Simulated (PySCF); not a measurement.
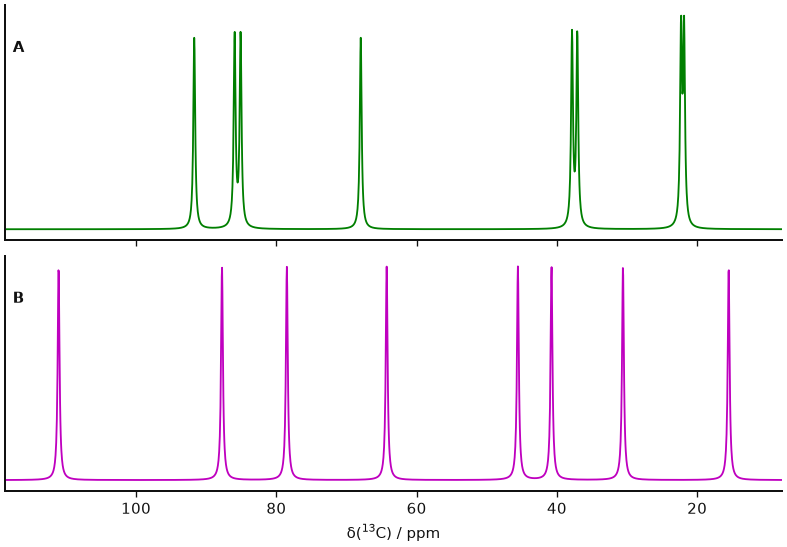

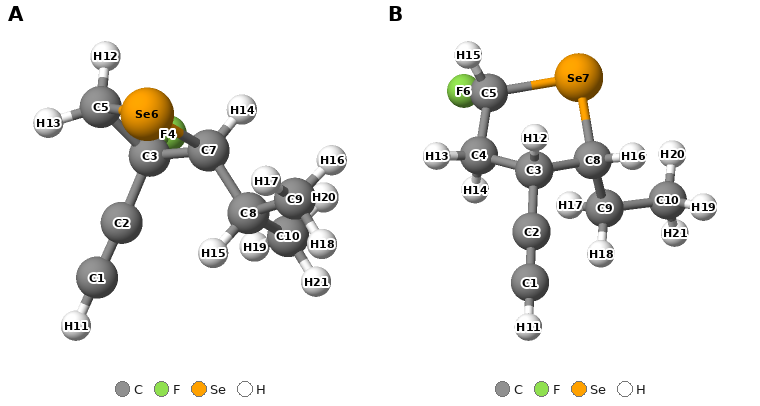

Related molecules: A is C₈H₁₁FSe, SMILES C#C[C@@]1(F)C[Se][C@H]1C(C)C; B is C₈H₁₁FSe, SMILES C#C[C@@H]1C[C@H](F)[Se][C@@H]1CC. GIAO ¹³C shifts against TMS, PBE0/pcSseg-1, PySCF 2.14.0, at a GFN2-xTB geometry (no frequency check); fully decoupled, line heights follow the number of nuclei within a panel, widths are arbitrary (no quadrupolar broadening); values of one conformer, averaged over methyl-type rotors and exact or near symmetry; other conformers aren't averaged in.

### Assign the ¹³C signals of each molecule.

A: 91.7 (C3); 85.9 (C2); 85.1 (C1); 68.0 (C7); 37.8 (C8); 37.1 (C5); 22.3 (C9); 21.9 (C10)
B: 111.0 (C5); 87.8 (C2); 78.5 (C1); 64.3 (C8); 45.6 (C4); 40.8 (C3); 30.6 (C9); 15.5 (C10)

The order of signals that lie close, as those under 2 ppm apart, is within the error of the method.

Limits of at least one run: relativity, spin-orbit coupling included, is left out, which matters for Se nuclei and their neighbours; the tight-binding geometry is rougher than a DFT one and adds to the error.

Time and hardware: of two timed runs behind this (PBE0/pcSseg-1 NMR shielding; inputs of 21 atoms), the shorter needed 69 s of wall time and the longer 77 s, on one thread (processor not recorded).
